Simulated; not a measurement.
## AgGeF3 (model cell, started as cubic perovskite with Ge in the octahedra): phonons and vibrational spectra

Aim: the vibrations of AgGeF3 (model cell, started as cubic perovskite with Ge in the octahedra), their spectra, and whether the structure is stable.

Calculated with an electronic-structure code; DFT PBEsol, scalar-relativistic, plane waves, PAW; PAW set soft_1.

The structure was built from a prototype and need not be the compound's stable phase.

**1. The starting structure**

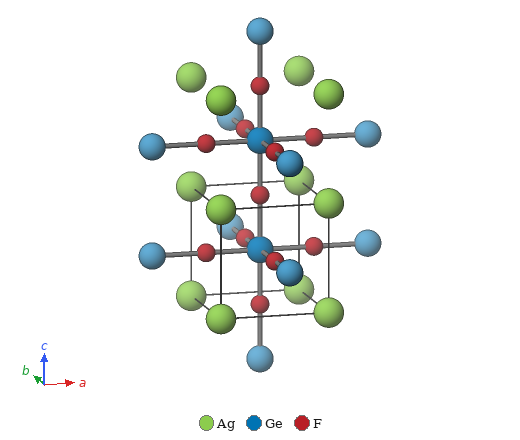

The starting structure, seen slightly off an axis (silver green, germanium blue, fluorine red). 1×1×2 cells are drawn. Some periodic images of atoms are drawn too.

**2. Relaxation**

The cell and atoms are relaxed, since residual forces and stress would shift the frequencies.

Input file input.yaml:

```yaml
crystal:
  lattice:
    - [4.3708, 0.0, 0.0]
    - [0.0, 4.3708, 0.0]
    - [0.0, 0.0, 4.3708]
  atoms:
    - { symbol: Ag, position: [0.0, 0.0, 0.0] }
    - { symbol: Ge, position: [0.5, 0.5, 0.5] }
    - { symbol: F, position: [0.5, 0.5, 0.0] }
    - { symbol: F, position: [0.5, 0.0, 0.5] }
    - { symbol: F, position: [0.0, 0.5, 0.5] }
kpoints:
  mp_grid: { grid: [8, 8, 8] }
hamiltonian:
  xc: pbesol
  pseudopotentials: { kind: paw, paw: { folder: soft_1 }, xc_functional: pbe }
scf:
  occupations: { method: gaussian, width: 0.1 }
output:
  forces: true
  stress: true
  eigenvalues: true
relax:
  adjacent_minimum: "off"
  f_tol: 0.005
  max_steps: 80
  cell: { stress_tol: 0.05 }
```

Launch:

```console
$ dft run input.yaml --threads 4 --pin off --max-ram 16384MiB --backend cpu --events-out ev --progress --plain --runs-dir out
```

Numbers of over 12 decimals in the logs are rounded to 6 here.

The log of the run:

```text
Engine: dft, aarch64-unknown-linux-gnu
Pseudopotentials: kind: paw
Pseudopotential: Ag, paw, valence charge 19, recommended cutoff 420 eV (normal), soft_1/Ag.paw
Pseudopotential: Ge, paw, valence charge 14, recommended cutoff 420 eV (normal), soft_1/Ge.paw
Pseudopotential: F, paw, valence charge 7, recommended cutoff 420 eV (normal), soft_1/F.paw
Functional definition: PBEsol
  exchange = pbesol_x
  correlation = pbesol_c
Crystal: 5 atoms, lattice volume = 83.499 Å³
Basis set: ecut = 420 eV, 1647 PW (Γ), exchange–correlation on 60×60×60 points (8 copies of the dense FFT grid, shifted against one another)
Bands: 33, of which v1, the nominal top of the filled ones, is band 27 counted from 1 (26 counted from 0)
Symmetry: 48 space group operations
Space group: Pm-3m (ITA 221), of the structure as read, at distance tolerance 4.4e-5 Å
k-points: 35 of 512
Non-local potential: Ag, projectors of the file, l = 0: 3, l = 1: 2, l = 2: 2, l = 3: 1
Non-local potential: Ge, projectors of the file, l = 0: 2, l = 1: 2, l = 2: 3, l = 3: 1
Non-local potential: F, projectors of the file, l = 0: 2, l = 1: 2, l = 2: 1
PAW form: soft (Blöchl's): semilocal exchange-correlation on the pseudo side does not see the compensation charge
PAW frozen core: Ag, regenerated for the run's functional, and the local potential with it (the file was generated under x = pbe(κ = 0.804, μ = 0.219515), c = pbe(β = 0.066725))
PAW frozen core: Ge, regenerated for the run's functional, and the local potential with it (the file was generated under x = pbe(κ = 0.804, μ = 0.219515), c = pbe(β = 0.066725))
PAW frozen core: F, regenerated for the run's functional, and the local potential with it (the file was generated under x = pbe(κ = 0.804, μ = 0.219515), c = pbe(β = 0.066725))
PAW one-centre angular grid: Ag, 590 points (default); XC on 64 Gauss nodes
PAW one-centre angular grid: Ge, 590 points (default); XC on 64 Gauss nodes
PAW one-centre angular grid: F, 110 points (default); XC on 64 Gauss nodes
Initial density: superposition of atomic densities (chi_scale 0.1, normalization cell, long waves kept (reshape's long-wave potential 0.11 eV rms))
Initial wavefunctions: pseudopotential atomic-orbital guess
Functional: x = pbesol(κ = 0.804, μ = 0.123457), c = pbesol(β = 0.046)
SCF iter   1: F=—  HF=-14184.100607 eV  |F-HF|=—  |Δ(HF+E_count)|=         —  Δρ=2.13e-1  dr2=3.66e1  ethr=3.10e-3  ⟨swp⟩=5.4  Hψ=4288  notcnv=0  defer=1
preconditioner: auto → LDOS  [metal: Δε(μ)=0.024 eV  Ē_g=12.244 eV  σ=0.100 eV  W_gap=0.13  n_scr=26 (ndim 8)  ℏωp=24.4 eV  f_vac=0.045  D(μ)=2.50/eV (n_scr^D=18)  β→1.0]
SCF iter   2: F=—  HF=-14177.925553 eV  |F-HF|=—  |Δ(HF+E_count)|=    6.18e0  Δρ=1.23e-1  dr2=6.82e0  ethr=3.10e-3  ⟨swp⟩=3.9  Hψ=3056  notcnv=0  defer=44
preconditioner: auto → Kerker (q_TF=auto, 2.537 Å⁻¹)  [metal: Δε(μ)=0.053 eV  Ē_g=15.446 eV  σ=0.100 eV  W_gap=0.29  n_scr=26 (ndim 8)  ℏωp=27.6 eV  f_vac=0.024  D(μ)=0.52/eV (n_scr^D=0)  β→0.5]
SCF iter   3: F=—  HF=-14175.891869 eV  |F-HF|=—  |Δ(HF+E_count)|=    2.03e0  Δρ=3.52e-2  dr2=9.72e-1  ethr=3.10e-3  ⟨swp⟩=3.0  Hψ=2651  notcnv=0  defer=54
SCF iter   4: F=—  HF=-14175.696733 eV  |F-HF|=—  |Δ(HF+E_count)|=   1.95e-1  Δρ=1.59e-2  dr2=4.76e-1  ethr=1.80e-3  ⟨swp⟩=2.2  Hψ=1690  notcnv=0  defer=53
SCF iter   5: F=—  HF=-14175.548703 eV  |F-HF|=—  |Δ(HF+E_count)|=   1.48e-1  Δρ=6.92e-3  dr2=4.71e-2  ethr=8.81e-4  ⟨swp⟩=2.7  Hψ=1554  notcnv=0  defer=53
SCF iter   6: F=—  HF=-14175.547520 eV  |F-HF|=—  |Δ(HF+E_count)|=   1.18e-3  Δρ=1.50e-3  dr2=2.64e-3  ethr=8.73e-5  ⟨swp⟩=3.0  Hψ=2421  notcnv=0  defer=52
SCF iter   7: F=—  HF=-14175.547980 eV  |F-HF|=—  |Δ(HF+E_count)|=   4.60e-4  Δρ=7.03e-4  dr2=3.51e-4  ethr=4.90e-6  ⟨swp⟩=2.0  Hψ=1885  notcnv=0  defer=52
SCF iter   8: F=—  HF=-14175.547473 eV  |F-HF|=—  |Δ(HF+E_count)|=   5.07e-4  Δρ=3.25e-4  dr2=1.73e-4  ethr=6.51e-7  ⟨swp⟩=2.1  Hψ=1907  notcnv=0  defer=52
SCF iter   9: F=—  HF=-14175.547471 eV  |F-HF|=—  |Δ(HF+E_count)|=   2.28e-6  Δρ=9.98e-5  dr2=1.17e-5  ethr=3.20e-7  ⟨swp⟩=2.1  Hψ=1660  notcnv=0  defer=52
SCF iter  10: F=—  HF=-14175.547503 eV  |F-HF|=—  |Δ(HF+E_count)|=   3.19e-5  Δρ=1.88e-5  dr2=2.72e-7  ethr=2.17e-8  ⟨swp⟩=2.0  Hψ=1623  notcnv=0  defer=52
SCF iter  11: F=-14175.547504 eV  HF=-14175.547504 eV  |F-HF|=4.15e-8  |Δ(HF+E_count)|=   6.93e-7  Δρ=8.35e-6  dr2=4.93e-8  ethr=1.85e-10  ⟨swp⟩=11.0  Hψ=5240  notcnv=0
SCF 1 converged in 11 iterations: F = -14175.547504 eV  dr2 = 4.93e-8
  greatest PAW one-centre occupation: 1.000 electrons in one spin orbital (limit 2), on the Ag atom at site 0 (counted from 0), in its partial waves of l = 0
relax step   1: F+E_penalty+E_count = -14175.54750372 eV  Δ(F+E_penalty+E_count) = +0.000e0 eV  max|allowed force component| = 3.445e-29 eV/Å  Δτ_max = 0.0000 Å  P = -3.845 GPa  Ω = 83.499 Å³  (11 SCF iters, dr2 threshold 1.00e-7 eV, accepted)
Crystal: 5 atoms, lattice volume = 79.390 Å³
Basis set: ecut = 420 eV, 1551 PW (Γ), exchange–correlation on 60×60×60 points (8 copies of the dense FFT grid, shifted against one another)
Initial density: handed on by an earlier stage of this run
Initial wavefunctions: those handed on with the density
iter 1 solved again at ethr=9.13e-5 eV; its pass at ethr=3.10e-3 eV (dr2=4.93e-2 eV) is discarded
SCF iter   1: F=—  HF=-14175.638198 eV  |F-HF|=—  |Δ(HF+E_count)|=         —  Δρ=6.61e-3  dr2=4.89e-2  ethr=9.13e-5  ⟨swp⟩=1.4  Hψ=5264  notcnv=0
preconditioner: auto → Kerker (q_TF=auto, 2.559 Å⁻¹)  [metal: Δε(μ)=0.090 eV  Ē_g=16.334 eV  σ=0.100 eV  W_gap=0.47  n_scr=26 (ndim 8)  ℏωp=28.3 eV  f_vac=0.063  D(μ)=0.39/eV (n_scr^D=0)]
SCF iter   2: F=—  HF=-14175.626312 eV  |F-HF|=—  |Δ(HF+E_count)|=   1.19e-2  Δρ=2.98e-3  dr2=8.58e-3  ethr=9.06e-5  ⟨swp⟩=2.1  Hψ=1708  notcnv=0
preconditioner: auto → Resta (q_TF=auto, 2.559 Å⁻¹)  ε∞=4.0  [insulator: Δε(μ)=0.129 eV  Ē_g=16.342 eV  σ=0.100 eV  W_gap=0.63  n_scr=26 (ndim 8)  ℏωp=28.3 eV  f_vac=0.063  D(μ)=0.35/eV (n_scr^D=0)  ε∞_Penn≈4.0]
SCF iter   3: F=—  HF=-14175.623198 eV  |F-HF|=—  |Δ(HF+E_count)|=   3.11e-3  Δρ=1.43e-3  dr2=2.47e-3  ethr=1.59e-5  ⟨swp⟩=1.5  Hψ=1343  notcnv=0
SCF iter   4: F=—  HF=-14175.622163 eV  |F-HF|=—  |Δ(HF+E_count)|=   1.04e-3  Δρ=3.95e-4  dr2=1.07e-4  ethr=4.58e-6  ⟨swp⟩=2.7  Hψ=2075  notcnv=0  defer=1
SCF iter   5: F=—  HF=-14175.622103 eV  |F-HF|=—  |Δ(HF+E_count)|=   6.03e-5  Δρ=1.74e-4  dr2=1.58e-5  ethr=1.99e-7  ⟨swp⟩=2.3  Hψ=1956  notcnv=0  defer=1
SCF iter   6: F=—  HF=-14175.622107 eV  |F-HF|=—  |Δ(HF+E_count)|=   4.38e-6  Δρ=2.54e-5  dr2=3.80e-7  ethr=9.26e-10  ⟨swp⟩=6.6  Hψ=5207  notcnv=0
SCF iter   7: F=-14175.622107 eV  HF=-14175.622107 eV  |F-HF|=9.78e-9  |Δ(HF+E_count)|=   1.00e-7  Δρ=1.18e-5  dr2=7.49e-8  ethr=7.04e-10  ⟨swp⟩=5.1  Hψ=4284  notcnv=0
SCF 2 converged in 7 iterations: F = -14175.622107 eV  dr2 = 7.49e-8
relax step   2: F+E_penalty+E_count = -14175.62210718 eV  Δ(F+E_penalty+E_count) = -7.460e-2 eV  max|allowed force component| = 9.834e-30 eV/Å  Δτ_max = 0.0000 Å  P = -1.252 GPa  Ω = 79.390 Å³  energy of the carried Pulay correction = +7.634e-3 eV  (7 SCF iters, dr2 threshold 5.00e-7 eV, accepted)
Crystal: 5 atoms, lattice volume = 77.547 Å³
Basis set: ecut = 420 eV, 1503 PW (Γ), exchange–correlation on 60×60×60 points (8 copies of the dense FFT grid, shifted against one another)
iter 1 solved again at ethr=1.93e-5 eV; its pass at ethr=3.10e-3 eV (dr2=1.04e-2 eV) is discarded
SCF iter   1: F=—  HF=-14175.635389 eV  |F-HF|=—  |Δ(HF+E_count)|=         —  Δρ=2.96e-3  dr2=9.87e-3  ethr=1.93e-5  ⟨swp⟩=1.0  Hψ=5247  notcnv=0
preconditioner: auto → Kerker (q_TF=auto, 2.569 Å⁻¹)  [metal: Δε(μ)=0.047 eV  Ē_g=16.475 eV  σ=0.100 eV  W_gap=0.26  n_scr=26 (ndim 8)  ℏωp=28.6 eV  f_vac=0.059  D(μ)=0.42/eV (n_scr^D=0)]
SCF iter   2: F=—  HF=-14175.632982 eV  |F-HF|=—  |Δ(HF+E_count)|=   2.41e-3  Δρ=1.37e-3  dr2=1.83e-3  ethr=1.83e-5  ⟨swp⟩=2.4  Hψ=1651  notcnv=0
SCF iter   3: F=—  HF=-14175.632412 eV  |F-HF|=—  |Δ(HF+E_count)|=   5.70e-4  Δρ=7.08e-4  dr2=7.52e-4  ethr=3.40e-6  ⟨swp⟩=1.1  Hψ=1159  notcnv=0
SCF iter   4: F=—  HF=-14175.632104 eV  |F-HF|=—  |Δ(HF+E_count)|=   3.08e-4  Δρ=2.19e-4  dr2=4.09e-5  ethr=1.39e-6  ⟨swp⟩=2.0  Hψ=1400  notcnv=0
SCF iter   5: F=—  HF=-14175.632016 eV  |F-HF|=—  |Δ(HF+E_count)|=   8.79e-5  Δρ=7.86e-5  dr2=4.61e-6  ethr=7.57e-8  ⟨swp⟩=2.0  Hψ=1943  notcnv=0
SCF iter   6: F=—  HF=-14175.632015 eV  |F-HF|=—  |Δ(HF+E_count)|=   1.23e-6  Δρ=3.03e-5  dr2=1.14e-6  ethr=8.54e-9  ⟨swp⟩=2.0  Hψ=2065  notcnv=0
SCF iter   7: F=-14175.632014 eV  HF=-14175.632014 eV  |F-HF|=1.55e-7  |Δ(HF+E_count)|=   1.51e-7  Δρ=1.37e-5  dr2=2.65e-7  ethr=9.26e-10  ⟨swp⟩=5.3  Hψ=4509  notcnv=0
SCF 3 converged in 7 iterations: F = -14175.632014 eV  dr2 = 2.65e-7
relax step   3: F+E_penalty+E_count = -14175.63201431 eV  Δ(F+E_penalty+E_count) = -9.907e-3 eV  max|allowed force component| = 1.004e-29 eV/Å  Δτ_max = 0.0000 Å  P = +0.175 GPa  Ω = 77.547 Å³  energy of the carried Pulay correction = +1.118e-2 eV  (7 SCF iters, dr2 threshold 5.00e-7 eV, accepted)
[...]
relax step   4: F+E_penalty+E_count = -14175.63171920 eV  Δ(F+E_penalty+E_count) = +2.951e-4 eV  max|allowed force component| = 4.670e-29 eV/Å  Δτ_max = 0.0000 Å  P = +0.003 GPa  Ω = 77.759 Å³  energy of the carried Pulay correction = +1.077e-2 eV  (5 SCF iters, dr2 threshold 7.69e-8 eV, accepted)
[...]
relax step   5: F+E_penalty+E_count = -14175.62464791 eV  Δ(F+E_penalty+E_count) = +7.071e-3 eV  max|allowed force component| = 3.176e-29 eV/Å  Δτ_max = 0.0000 Å  P = -0.189 GPa  Ω = 77.759 Å³  stress off target by 1.89e-1 GPa  SCF on the basis re-selected at this cell (its energy is not comparable with the rows above)  (6 SCF iters)
[...]
relax step   6: F+E_penalty+E_count = -14175.62523921 eV  Δ(F+E_penalty+E_count) = -5.913e-4 eV  max|allowed force component| = 3.968e-29 eV/Å  Δτ_max = 0.0000 Å  P = +0.002 GPa  Ω = 77.527 Å³  energy of the carried Pulay correction = +4.549e-4 eV  (6 SCF iters, dr2 threshold 8.96e-8 eV, accepted)
iter 1 solved again at ethr=9.41e-8 eV; its pass at ethr=3.10e-3 eV (dr2=5.08e-5 eV) is discarded
SCF iter   1: F=—  HF=-14175.624827 eV  |F-HF|=—  |Δ(HF+E_count)|=         —  Δρ=2.69e-5  dr2=1.05e-7  ethr=9.41e-8  ⟨swp⟩=3.0  Hψ=7024  notcnv=0
preconditioner: auto → Kerker (q_TF=auto, 2.569 Å⁻¹)  [metal: Δε(μ)=0.094 eV  Ē_g=16.473 eV  σ=0.100 eV  W_gap=0.49  n_scr=26 (ndim 8)  ℏωp=28.6 eV  f_vac=0.059  D(μ)=0.38/eV (n_scr^D=0)]
SCF iter   2: F=—  HF=-14175.624748 eV  |F-HF|=—  |Δ(HF+E_count)|=   7.90e-5  Δρ=1.06e-5  dr2=2.61e-8  ethr=1.94e-10  ⟨swp⟩=2.0  Hψ=1947  notcnv=0
SCF iter   3: F=—  HF=-14175.624748 eV  |F-HF|=—  |Δ(HF+E_count)|=   9.13e-9  Δρ=4.64e-6  dr2=6.38e-9  ethr=4.83e-11  ⟨swp⟩=1.1  Hψ=1157  notcnv=0
SCF iter   4: F=—  HF=-14175.624748 eV  |F-HF|=—  |Δ(HF+E_count)|=   1.48e-9  Δρ=5.72e-7  dr2=6.90e-10  ethr=1.18e-11  ⟨swp⟩=2.1  Hψ=1692  notcnv=0
SCF iter   5: F=—  HF=-14175.624748 eV  |F-HF|=—  |Δ(HF+E_count)|=  5.46e-11  Δρ=3.51e-7  dr2=1.30e-10  ethr=1.28e-12  ⟨swp⟩=2.0  Hψ=1925  notcnv=0
SCF iter   6: F=-14175.624748 eV  HF=-14175.624748 eV  |F-HF|=3.64e-12  |Δ(HF+E_count)|=  8.73e-11  Δρ=1.32e-7  dr2=1.55e-11  ethr=1.00e-12  ⟨swp⟩=4.0  Hψ=3614  notcnv=0
SCF 7 converged in 6 iterations: F = -14175.624748 eV  dr2 = 1.55e-11
relax step   7: F+E_penalty+E_count = -14175.62474833 eV  Δ(F+E_penalty+E_count) = +4.909e-4 eV  max|allowed force component| = 3.261e-29 eV/Å  Δτ_max = 0.0000 Å  P = -0.005 GPa  Ω = 77.527 Å³  stress off target by 5.45e-3 GPa  SCF on the basis re-selected at this cell (its energy is not comparable with the rows above)  (6 SCF iters)
basis re-selected at this cell: Δ(F+E_penalty+E_count) = +4.909e-4 eV, ΔP = -0.007 GPa vs the last step (what re-selecting the basis moved, of the pressure what is left beyond the Pulay correction that the steps carried, after the strain that the cell walked since its last selection, with what the two solves' SCF thresholds leave and, on support functions, any second-order correction that the steps lacked; it is no m [...]
SCF converged after 6 iterations
Free energy (F): -14175.624748 eV
Harris-Foulkes:  -14175.624748 eV  (|F-HF|=3.64e-12)
Internal energy: -14175.622851 eV  (E = F + TS)
E sigma→0 (E₀):  -14175.623800 eV
Entropy (-TS):   -0.001897 eV (-0.379 meV/atom)
Fermi energy:    7.432676 eV
--- Per-component energies (eV) ---
  E_band       = -652.171250
  E_kinetic    = 1148.898575
  E_local      = -6587.682194  (includes V_loc(G=0)·N_el)
  E_nonlocal   = 512.695654
  E_hartree    = 2913.069020
  E_xc         = -453.196258
  E_vxc        = -554.418649  (∫ρ·V_xc dr)
  E_paw        = -6448.337125  (= ΣΔE_a)
  E_vpaw       = -997.805026  (= ΣTr[D̂ρ^β])
  E_aug_tail   = 0.002313  (compensation charges beyond the density's cutoff)
  E_ewald      = -5262.440842
  E_core_change = 1.368006  (= ΣΔE_core)
  E_smearing   = -0.001897  (= −TS)
  E_closure    = -0.000000  (closes the sum)
  Σ components = -14175.624748   (vs F -14175.624748, Δ=0.00e0)
--- Forces (eV/Å), atoms counted from 1 ---
  atom   1  Ag    -0.00000000    -0.00000000    -0.00000000
  atom   2  Ge    -0.00000000     0.00000000     0.00000000
  atom   3  F     -0.00000000    -0.00000000     0.00000000
  atom   4  F     -0.00000000     0.00000000     0.00000000
  atom   5  F      0.00000000    -0.00000000    -0.00000000
  max |Σ_I F_I| component: 4.15e-29 eV/Å
--- Stress (GPa, compression-positive) ---
       -0.005452       0.000000       0.000000
        0.000000      -0.005452      -0.000000
        0.000000      -0.000000      -0.005452
  P = ⅓ Tr σ = -0.0055 GPa (-0.055 kbar)
--- Band table (eV; the first three rows and the last of 35) ---
  k-point 0: bands = [... 23 lower, 3.4684, 3.6213, 3.6213, 3.6213, 6.8533, 13.6840, 13.6840, 13.6840, ... 2 higher]
  k-point 1: bands = [... 23 lower, 3.5514, 3.6228, 3.6852, 3.6852, 7.0318, 13.1901, 13.7002, 13.7002, ... 2 higher]
  k-point 2: bands = [... 23 lower, 3.7126, 3.8226, 3.8226, 3.9748, 7.4871, 12.2258, 13.7574, 13.7574, ... 2 higher]
  k-point 34: bands = [... 23 lower, 3.5379, 3.7277, 3.7277, 8.5012, 8.5887, 10.4541, 10.4541, 10.4541, ... 2 higher]
--- Relaxed structure (5 steps of the walk, 5 accepted, 2 SCFs on fresh bases) ---
  F+E_penalty+E_count = -14175.62474833 eV   max|allowed force component| = 3.261e-29 eV/Å   (the final SCF, on the basis selected at the relaxed cell)
  cell:  # Å, volume = 77.5266 Å³
    - [4.263997, 0, 0]
    - [0, 4.263997, 0]
    - [0, 0, 4.263997]
  atoms:
    - { symbol: Ag, position: [0, 0, 0] }
    - { symbol: Ge, position: [0.500000, 0.500000, 0.500000] }
    - { symbol: F, position: [0.500000, 0.500000, 0] }
    - { symbol: F, position: [0.500000, 0, 0.500000] }
    - { symbol: F, position: [0, 0.500000, 0.500000] }
```

Run time: 10 s. Hardware: 4 threads of Arm Neoverse V2, shared host; peak memory 0.38 GiB; 38 s of CPU time.

Step by step:

```
step  energy less that of the first step (eV)  largest force component (eV/Å)  pressure (GPa)  volume (Å³)
   1                                   0.0000                          0.0000           -3.85        83.50
   2                                  -0.0746                          0.0000           -1.25        79.39
   3                                  -0.0845                          0.0000            0.18        77.55
   4                                  -0.0842                          0.0000            0.00        77.76
  5*                                  -0.0771                          0.0000           -0.19        77.76
   6                                  -0.0777                          0.0000            0.00        77.53
  7*                                  -0.0772                          0.0000           -0.01        77.53
```

Relaxation steps marked * repeat the geometry before them on a plane-wave basis chosen anew for their cell, so energy and pressure can jump there.

Forces are held to the 48 operations that the run works with; a distortion that breaks them can't arise in this run.

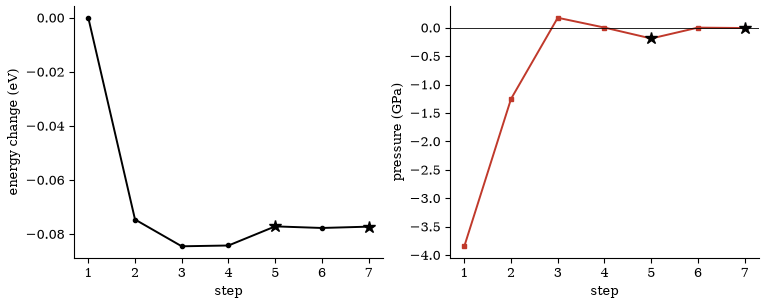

Energy and pressure along the relaxation. Stars mark steps on a basis chosen anew.

```
conventional cell, symmetrised  before  after  change
                         a (Å)   4.371  4.264  -2.4 %
                         b (Å)   4.371  4.264  -2.4 %
                         c (Å)   4.371  4.264  -2.4 %
              volume (Å³/atom)   16.70  15.51  -7.2 %
```

This step gave:

```
pressure          : -0.005452 GPa
volume per atom   : 15.51 Å³
gap on the k-mesh : 0 eV
```

In this step the volume went from 16.70 to 15.51 Å³/atom.

**3. Relaxing to small forces for the phonons**

Phonons need a cell at rest on their own settings, so the relaxation is repeated with tight tolerances on forces and stress, using the mesh and the filling of the phonon run that follows.

input.yaml, the sections that differ from step 2:

```yaml
crystal:
  lattice:
    - [4.2639971677, 0.0, 0.0]
    - [0.0, 4.2639971677, 0.0]
    - [0.0, 0.0, 4.2639971677]
  atoms:
    - { symbol: Ag, position: [0.0, 0.0, 0.0] }
    - { symbol: Ge, position: [0.5, 0.5, 0.5] }
    - { symbol: F, position: [0.5, 0.5, 0.0] }
    - { symbol: F, position: [0.5, 0.0, 0.5] }
    - { symbol: F, position: [0.0, 0.5, 0.5] }
scf:
  occupations: { method: methfessel_paxton, width: 0.2 }
relax:
  adjacent_minimum: "off"
  f_tol: 0.001
  max_steps: 60
  cell: { stress_tol: 0.01 }
# kpoints, hamiltonian, output: as in step 2
```

The log of the run:

```text
[...]
Crystal: 5 atoms, lattice volume = 77.527 Å³
Basis set: ecut = 420 eV, 1503 PW (Γ), exchange–correlation on 60×60×60 points (8 copies of the dense FFT grid, shifted against one another)
Bands: 33, of which v1, the nominal top of the filled ones, is band 27 counted from 1 (26 counted from 0)
Symmetry: 48 space group operations
[...]
k-points: 35 of 512
[...]
--- Relaxed structure (1 steps of the walk, 1 accepted, 1 SCFs on fresh bases) ---
[...]
cell:  # Å, volume = 77.5266 Å³
    - [4.2639971677, 0.0, 0.0]
    - [0.0, 4.2639971677, 0.0]
    - [0.0, 0.0, 4.2639971677]
  atoms:
    - { symbol: Ag, position: [0.0, 0.0, 0.0] }
    - { symbol: Ge, position: [0.5, 0.5, 0.5] }
    - { symbol: F, position: [0.5, 0.5, 0.0] }
    - { symbol: F, position: [0.5, 0.0, 0.5] }
    - { symbol: F, position: [0.0, 0.5, 0.5] }
[key lines of the parts left out:]
SCF converged after 6 iterations
Free energy (F): -14175.622847 eV
Fermi energy:    7.438253 eV
P = ⅓ Tr σ = 0.0088 GPa (0.088 kbar)
```

The job ended after 3.2 s (4 threads; peak memory 0.36 GiB).

Little changed from the start: no atom moved by 0.005 Å and no cell edge by 0.1 %.

Numbers from this step:

```
pressure : 0.008782 GPa
```

The forces vanish by symmetry and the pressure is 0.009 GPa, within the tolerances set. The cell now holds 15.51 Å³/atom.

(Continued in part 2 of 2.)

[Logs are printed without paths, hosts, clocks, repeated set-up lines and the standing remarks that a program may print on its own settings, such as how far it seeks lower states.]

[Hosts, paths, dates, database ids (printed as entryN), source tags and the programs' standing remarks are cut or masked in the printed files.]
